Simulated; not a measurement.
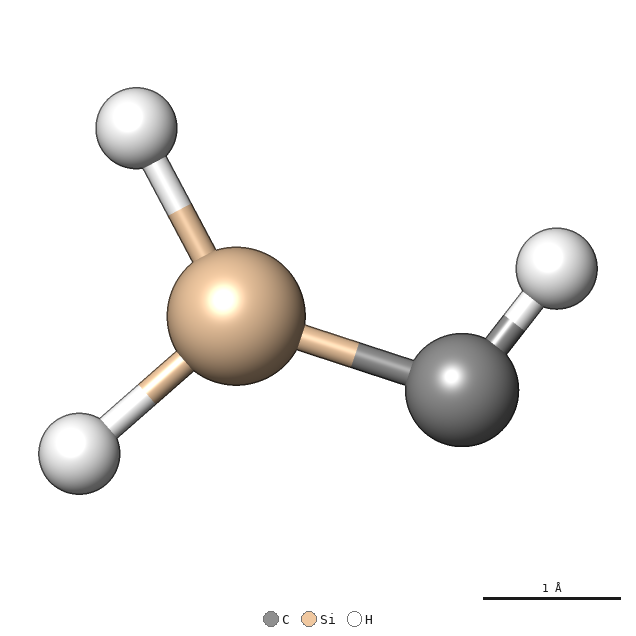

The picture shows the input geometry.

Input file:

```yaml
crystal:
  periodic: [false, false, false]
  atoms:
    - {symbol: C, position_ang: [-0.224027, -0.650906, -0.190904]}
    - {symbol: Si, position_ang: [0.695201, 0.801467, -0.432370]}
    - {symbol: H, position_ang: [-0.780681, -0.591798, 0.784337]}
    - {symbol: H, position_ang: [1.545698, 0.983622, -1.683906]}
    - {symbol: H, position_ang: [0.925291, 2.123945, 0.351493]}
basis:
  gaussian: {orbitals: def2-TZVPD}
total_charge: -1
hamiltonian: {xc: pbe0, dispersion: d4}
relax: {f_tol: 0.005, max_steps: 200}
```

Command:

```sh
dft run in.yaml --threads 2 --pin off --events-out ev --progress --plain --max-ram 4352MiB
```

Output (its end):

```
mean field -8956.59654435 eV, -329.1488520057 hartree, gradient 3.7e-5 eV, S^2 0.000000; 1 other end points of the search recorded, 0 dependent functions left out
the calculation of the forces begins
reference -8956.59657439 eV, -329.1488531096 hartree; 12, 12 occupied and 95, 95 virtual orbitals, 623 factors
Total energy: -8956.68112576 eV, -329.1519603152 hartree
Atom 0 at    -0.214143    -0.618842    -0.178854 Å, force    -0.002298    -0.001681     0.002281 eV/Å
Atom 1 at     0.699270     0.806878    -0.435381 Å, force     0.002510     0.002761    -0.002254 eV/Å
Atom 2 at    -0.776419    -0.598876     0.771269 Å, force    -0.000436    -0.000541     0.000439 eV/Å
Atom 3 at     1.534583     0.974281    -1.673388 Å, force     0.001242     0.000912    -0.000998 eV/Å
Atom 4 at     0.918191     2.102889     0.345003 Å, force    -0.001018    -0.001451     0.000533 eV/Å
Dipole moment:     0.247757     0.588487     0.108431 e Å
```

The PBE0-D4/def2-TZVPD run behind this (5 atoms in its input) took 9.5 s of wall time on 2 threads of Arm Neoverse V1. The host was shared with other jobs. The program was a development build.
